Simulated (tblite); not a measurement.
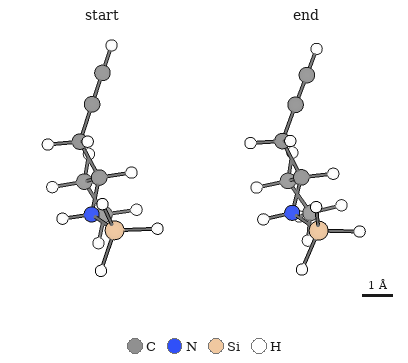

The structure of C6H13NSi before (left) and after (right) a relaxation, at one scale.

The picture is a ball-and-stick view, seen from a free direction.

Method: GFN2-xTB geometry optimisation, gas phase in tblite. 

> Summarise the run.

The atom that moves furthest after the best rigid fit is an H atom (0.36 Å). Largest moves by element: H 0.36 Å, N 0.13 Å, C 0.11 Å, Si 0.04 Å. Near-neighbour distances that change, for instance: C–N 1.469 → 1.441 Å, C–C 1.218 → 1.197 Å, C–H 1.114 → 1.095 Å, N–Si 1.698 → 1.715 Å. Among the angles between lasting bonds that change: Si–N–H 109.5° → 118.4°, N–Si–H 107.3° → 115.5°, N–Si–H 107.2° → 104.2°. The energy falls by 0.194 eV in 85 geometry steps. The run took 1.1 s on 1 thread of Arm Neoverse N1 (shared host).
